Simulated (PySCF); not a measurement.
# C₂H₆O₂Si (SMILES [H][Si]([H])([H])OC(C)=O): what the fields show

```xyz
11

Si   -0.3200   -0.6288   -1.8721
O    -0.3265   -0.6107   -0.1537
C     0.2526    0.4453    0.4341
C     0.2066    0.3781    1.9286
O     0.7489    1.3327   -0.2140
H     0.6666    1.2741    2.3589
H     0.7363   -0.5231    2.2710
H    -0.8369    0.2840    2.2624
H     1.0736   -0.6610   -2.3881
H    -1.0852    0.5273   -2.4086
H    -1.0181   -1.9034   -2.1874
```

Geometry: PBE0-D3(BJ)/def2-SVP.

Computed with wB97X-D/def2-SVPD, SCF density, gas phase (PySCF 2.14.0).

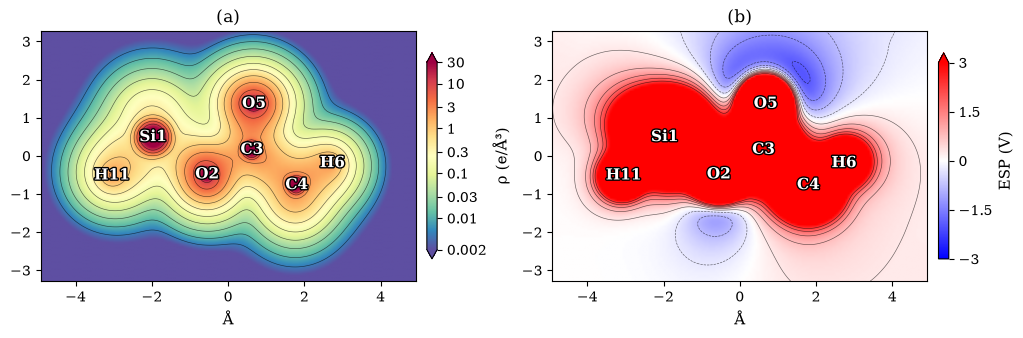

Figure 1. (a) total electron density; (b) molecular electrostatic potential on the plane of atoms O2, C3 and C4.

### Read the bonding off the picture.

- Atoms in the plane: Si, O, C and H.
- C–O (1.21 Å): the density is about 3.4 e/Å³ at the midpoint.
- C–C (1.50 Å): ρ at the midpoint is about 1.8 e/Å³.
- Si–O (1.72 Å): ρ is about 0.97 e/Å³ halfway.
- C–H (1.10 Å): ρ at the midpoint is about 1.9 e/Å³.
- C–O (1.34 Å): the density is about 2.5 e/Å³ at the midpoint.
- In this plane, outside the dense part of the molecule, the potential is most negative (−2.0 V) near O5.

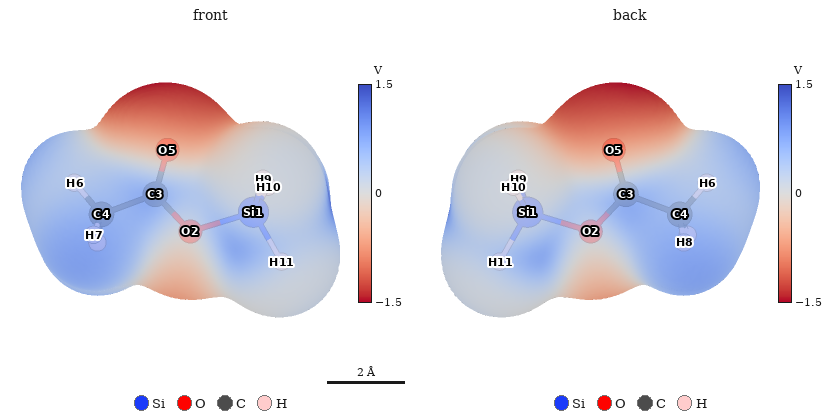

Figure 2. The electrostatic potential painted on the density surface at 0.001 e/bohr³, seen from the front and from behind; the colour scale runs from red (negative) to blue (positive).

### Which sites attract a positive test charge, and which a negative one?

A positive charge is drawn to the negative regions and a negative charge to the positive ones. The most negative region (about −1.5 V) lies over O5, the most positive (about +1.1 V) over Si1. O5 is a likely acceptor of a hydrogen bond.

### How polar is the molecule by this calculation?

Its dipole moment is 1.79 D.

Cost: the TDDFT wB97X-D/def2-SVPD run behind this (11 atoms in its input) took 29 s on one thread of AMD EPYC, with a peak memory of 0.74 GiB. The host was shared with other jobs, which can slow a run.
